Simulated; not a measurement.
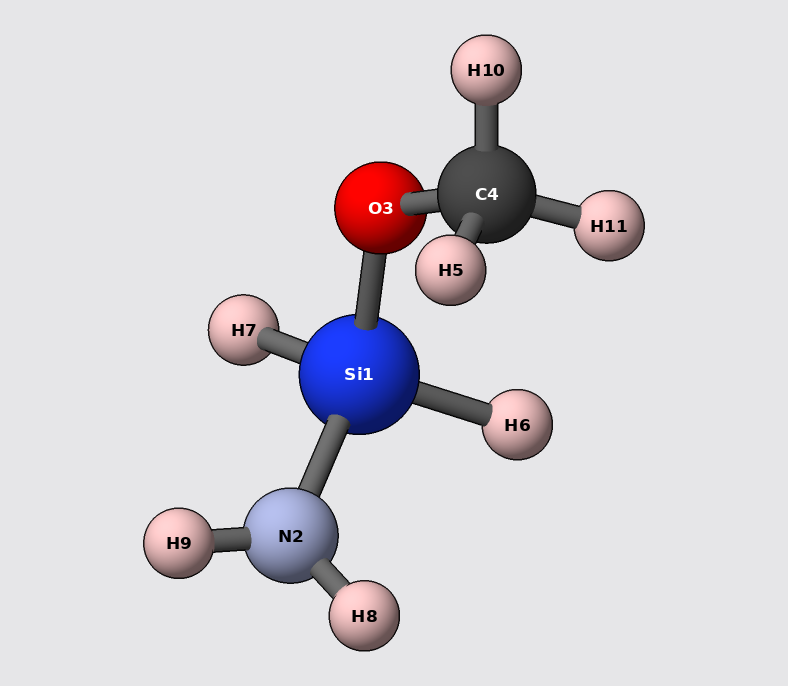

The questions are on Mulliken charges. Computed geometry: PBE0-D4/def2-TZVP optimisation. Properties computed with RKS PBE0-D4/def2-TZVP.

List the Mulliken charges.

```json
{"atom": "Si1", "value (e)": "0.44"}
{"atom": "N2", "value (e)": "−0.64"}
{"atom": "O3", "value (e)": "−0.34"}
{"atom": "C4", "value (e)": "−0.20"}
{"atom": "H5", "value (e)": "0.11"}
{"atom": "H6", "value (e)": "−0.06"}
{"atom": "H7", "value (e)": "−0.04"}
{"atom": "H8", "value (e)": "0.24"}
{"atom": "H9", "value (e)": "0.24"}
{"atom": "H10", "value (e)": "0.13"}
{"atom": "H11", "value (e)": "0.11"}
```

Mulliken values depend strongly on the basis set and can even reverse the polarity of a bond.

Time and hardware: the PBE0-D4/def2-TZVP vibrational analysis behind this (11 atoms in its input) took 77 s of wall time on 4 threads of Arm Neoverse V2. The host was shared, so the time is rough. The program was a development build.
